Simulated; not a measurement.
# C2H6BFN (SMILES [CH2]N(C)BF), step by step, part 2 of 2

Earlier steps stand in the parts before.

**4. A structure relaxation at UHF/3-21G (start density atoms) (run 3)**

Input file molecule.yaml:

```yaml
crystal:
  periodic: [false, false, false]
  atoms:
    - symbol: C
      position_ang: [0.701600, -0.104700, 1.290600]
    - symbol: "N"
      position_ang: [0.130900, -0.117000, 0.039400]
    - symbol: C
      position_ang: [-0.917500, 0.860900, -0.196900]
    - symbol: B
      position_ang: [0.535300, -1.024300, -0.960300]
    - symbol: F
      position_ang: [-0.055300, -0.989500, -2.159600]
    - symbol: H
      position_ang: [1.484100, -0.813100, 1.510600]
    - symbol: H
      position_ang: [0.353500, 0.610300, 2.019600]
    - symbol: H
      position_ang: [-1.295100, 0.759800, -1.211800]
    - symbol: H
      position_ang: [-1.742000, 0.710000, 0.505000]
    - symbol: H
      position_ang: [-0.528600, 1.873800, -0.062400]
    - symbol: H
      position_ang: [1.398600, -1.823200, -0.753800]
basis:
  gaussian: {orbitals: 3-21G.json}
relax: {f_tol: 0.002}
output: {orbitals: {seedname: orbitals}}
magnetization: {spin_polarized: true, initial_magnetization: 1}
hamiltonian: {xc: hf}
```

The basis set 3-21G is read from a file made from the Basis Set Exchange's data (not shown).

On the command line:

```sh
$ dft run molecule.yaml --threads 1 --pin off --max-ram 3480MiB --events-out events.jsonl --progress --plain --runs-dir runs
```

What it wrote (excerpt; [...] marks lines left out):

```text
Warning: RAYON_NUM_THREADS=1 ignored (pool sized by the plan → 1); use --threads N
[...]
Functional definition: HF
  name "HF"
[...]
780 factors; integrals over basis functions are off by at most 5.0e-4 eV
[...]
mean field -6978.32752638 eV, -256.4488065140 hartree, gradient 2.4e-5 eV, S^2 0.762335; 0 other end points of the search recorded, 0 dependent functions left out
[...]
reference -6978.32752638 eV, -256.4488065140 hartree; 20, 19 occupied and 37, 38 virtual orbitals, 780 factors
relax step   1: F+E_penalty+E_count = -6978.32752638 eV  Δ(F+E_penalty+E_count) = +0.000e0 eV  max|allowed force component| = 1.590e0 eV/Å  Δτ_max = 0.0000 Å  (36 SCF iters, accepted)
[...]
relax step   4: F+E_penalty+E_count = -6978.38528726 eV  Δ(F+E_penalty+E_count) = -4.259e-5 eV  max|allowed force component| = 1.073e-1 eV/Å  Δτ_max = 0.0037 Å  (31 SCF iters, accepted)
[...]
Atom 1 at     0.141783    -0.105475     0.030596 Å, force     0.000272    -0.001009    -0.000322 eV/Å
Atom 2 at    -0.923079     0.887558    -0.210083 Å, force    -0.000250     0.000206     0.000647 eV/Å
Atom 3 at     0.539129    -1.029573    -0.956008 Å, force     0.000425     0.000677    -0.000206 eV/Å
Atom 4 at    -0.073526    -1.021560    -2.169978 Å, force     0.000069    -0.000080     0.000261 eV/Å
Atom 5 at     1.524839    -0.775602     1.511611 Å, force    -0.000231     0.000001    -0.000135 eV/Å
Atom 6 at     0.254643     0.452680     2.089088 Å, force    -0.000098     0.000111    -0.000015 eV/Å
Atom 7 at    -1.326495     0.741783    -1.199367 Å, force    -0.000178     0.000006    -0.000096 eV/Å
Atom 8 at    -1.716124     0.767295     0.518906 Å, force     0.000271    -0.000055    -0.000143 eV/Å
Atom 9 at    -0.523799     1.891472    -0.132130 Å, force     0.000073    -0.000059    -0.000144 eV/Å
Atom 10 at     1.396519    -1.818864    -0.756741 Å, force    -0.000397    -0.000026     0.000114 eV/Å
Dipole moment:    -0.088029     0.221517     0.406070 e Å
```

It took 13 s on 1 thread of Intel Xeon 6975P-C (Granite Rapids), shared host; peak memory 0.16 GiB.

Step by step:

```
step  energy from the first frame kept (eV)  largest force (eV/Å)
   1                                 0.0000                1.7771
   2                                -0.0508                0.6260
   3                                -0.0577                0.1443
   4                                -0.0578                0.1411
   5                                -0.0578                0.2434
   6                                -0.0586                0.2342
   7                                -0.0572                0.6056
   8                                -0.0636                0.0520
   9                                -0.0645                0.0138
  10                                -0.0646                0.0059
  11                                -0.0646                0.0201
  12                                -0.0646                0.0383
  13                                -0.0646                0.0031
  14                                -0.0647                0.0011
```

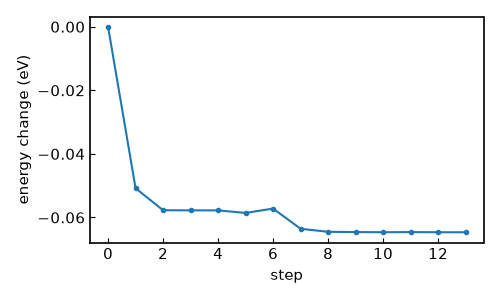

Energy along the run.

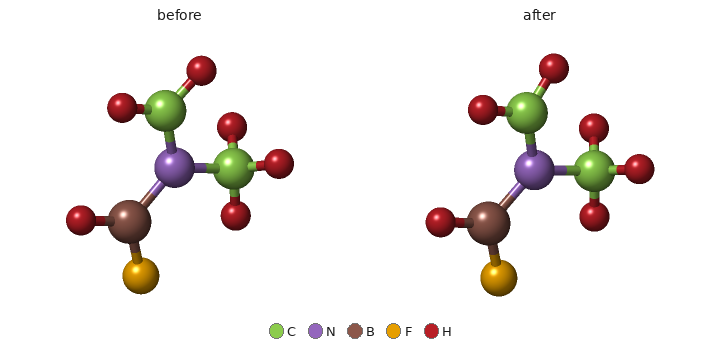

Before and after, at one scale.

After the run. Bond lengths: C1–N2 1.413 Å, N2–C3 1.476 Å, N2–B4 1.409 Å, B4–F5 1.360 Å, C1–H6 1.070 Å, C1–H7 1.071 Å, C3–H8 1.078 Å, C3–H9 1.084 Å, C3–H10 1.083 Å, B4–H11 1.182 Å. Some angles: C1–N2–C3 116.1°, C1–N2–B4 121.9°, C3–N2–B4 122.0°, N2–B4–F5 119.6°, N2–C1–H6 117.8°, N2–C1–H7 117.9°, N2–C3–H8 109.2°, N2–C3–H9 110.1°, N2–C3–H10 110.2°, N2–B4–H11 121.6°.

**5. Vibrational wavenumbers at UHF/3-21G (start density atoms) (run 4)**

Input file run.yaml:

```yaml
basis:
  gaussian:
    orbitals: 3-21G.json
crystal:
  periodic: [false, false, false]
  atoms:
    - {symbol: C, position_ang: [0.771611, -0.046714, 1.294506]}
    - {symbol: N, position_ang: [0.141783, -0.105475, 0.030596]}
    - {symbol: C, position_ang: [-0.923079, 0.887558, -0.210083]}
    - {symbol: B, position_ang: [0.539129, -1.029573, -0.956008]}
    - {symbol: F, position_ang: [-0.073526, -1.021560, -2.169978]}
    - {symbol: H, position_ang: [1.524839, -0.775602, 1.511611]}
    - {symbol: H, position_ang: [0.254643, 0.452680, 2.089088]}
    - {symbol: H, position_ang: [-1.326495, 0.741783, -1.199367]}
    - {symbol: H, position_ang: [-1.716124, 0.767295, 0.518906]}
    - {symbol: H, position_ang: [-0.523799, 1.891472, -0.132130]}
    - {symbol: H, position_ang: [1.396519, -1.818864, -0.756741]}
magnetization:
  spin_polarized: true
  initial_magnetization: 1
hamiltonian:
  xc: hf
phonons:
  temperatures: {t_min: 298.15, t_max: 298.15, t_step: 1}
```

The basis set 3-21G is read from a file made from the Basis Set Exchange's data (not shown).

On the command line:

```sh
$ dft run run.yaml --threads 1 --pin off --max-ram 3480MiB --events-out events.jsonl --progress --plain --runs-dir runs
```

What it wrote (excerpt; [...] marks lines left out):

```text
Warning: RAYON_NUM_THREADS=1 ignored (pool sized by the plan → 1); use --threads N
Functional definition: HF
  name "HF"
[...]
780 factors; integrals over basis functions are off by at most 5.2e-4 eV
[...]
mean field -6978.39217162 eV, -256.4511821829 hartree, gradient 1.4e-5 eV, S^2 0.760852; 0 other end points of the search recorded, 0 dependent functions left out
[...]
reference -6978.39217162 eV, -256.4511821829 hartree; 20, 19 occupied and 37, 38 virtual orbitals, 780 factors
[...]
780 factors; integrals over basis functions are off by at most 5.2e-4 eV
[...]
mean field -6978.39203397 eV, -256.4511771243 hartree, gradient 1.6e-6 eV, S^2 0.760815; 0 other end points of the search recorded, 0 dependent functions left out
[...]
reference -6978.39203397 eV, -256.4511771243 hartree; 20, 19 occupied and 37, 38 virtual orbitals, 780 factors
[...]
780 factors; integrals over basis functions are off by at most 5.2e-4 eV
[...]
Atom 3 at     0.539129    -1.029573    -0.956008 Å, force     0.000429     0.000653    -0.000225 eV/Å
Atom 4 at    -0.073526    -1.021560    -2.169978 Å, force     0.000071    -0.000077     0.000262 eV/Å
Atom 5 at     1.524839    -0.775602     1.511611 Å, force    -0.000252     0.000023    -0.000141 eV/Å
Atom 6 at     0.254643     0.452680     2.089088 Å, force    -0.000102     0.000148     0.000001 eV/Å
Atom 7 at    -1.326495     0.741783    -1.199367 Å, force    -0.000186     0.000007    -0.000104 eV/Å
Atom 8 at    -1.716124     0.767295     0.518906 Å, force     0.000274    -0.000050    -0.000151 eV/Å
Atom 9 at    -0.523799     1.891472    -0.132130 Å, force     0.000076    -0.000037    -0.000136 eV/Å
Atom 10 at     1.396519    -1.818864    -0.756741 Å, force    -0.000398    -0.000023     0.000113 eV/Å
Dipole moment:    -0.088029     0.221519     0.406070 e Å
Vibrations: 181.21 220.47 255.53 270.06 387.11 428.58 518.64 595.23 887.42 1009.65 1138.40 1187.66 1215.42 1265.32 1326.97 1415.85 1582.26 1604.14 1648.67 1678.52 1692.41 2829.50 3199.56 3249.22 3306.60 3319.07 3431.90 cm⁻¹, zero-point energy 2.470099 eV
```

It took 32 s on 1 thread of Intel Xeon 6975P-C (Granite Rapids), shared host; peak memory 0.14 GiB.

**6. Outcome**

What follows sums up all 2 parts.

| quantity | value |
| --- | --- |
| run 1, UHF/STO-3G: total energy at the end | -254.50859 Eh |
| run 1, UHF/STO-3G: dipole moment | 1.31 D |
| run 1, UHF/STO-3G: HOMO energy (highest over α and β) | -6.77 eV |
| run 1, UHF/STO-3G: LUMO energy (lowest over α and β) | 7.99 eV |
| run 1, UHF/STO-3G: ⟨S²⟩ | 0.760 |
| run 2, UHF/STO-3G: largest force on an atom | 0.001 eV/Å |
| run 2, UHF/STO-3G: lowest harmonic wavenumber | 158 cm⁻¹ |
| run 2, UHF/STO-3G: highest harmonic wavenumber | 3798 cm⁻¹ |
| run 2, UHF/STO-3G: zero-point energy | 261.9 kJ/mol |
| run 3, UHF/3-21G: total energy at the end | -256.45118 Eh |
| run 3, UHF/3-21G: dipole moment | 2.26 D |
| run 3, UHF/3-21G: HOMO energy (highest over α and β) | -8.29 eV |
| run 3, UHF/3-21G: LUMO energy (lowest over α and β) | 4.03 eV |
| run 3, UHF/3-21G: ⟨S²⟩ | 0.761 |
| run 4, UHF/3-21G: largest force on an atom | 0.001 eV/Å |
| run 4, UHF/3-21G: lowest harmonic wavenumber | 181 cm⁻¹ |
| run 4, UHF/3-21G: highest harmonic wavenumber | 3432 cm⁻¹ |
| run 4, UHF/3-21G: zero-point energy | 238.3 kJ/mol |

In words: The optimisation (run 1, UHF/STO-3G) took 16 steps and changed the energy by -0.175 eV. All 27 modes (run 2, UHF/STO-3G) are real, so the shape is a minimum at this level. Mulliken charges (run 2, UHF/STO-3G) run from -0.37 on N2 to +0.44 on B4; they depend strongly on the basis. The optimisation (run 3, UHF/3-21G) took 13 steps and changed the energy by -0.065 eV. All 27 modes (run 4, UHF/3-21G) are real, so the shape is a minimum at this level. Mulliken charges (run 4, UHF/3-21G) run from -0.88 on N2 to +0.84 on B4; they depend strongly on the basis.
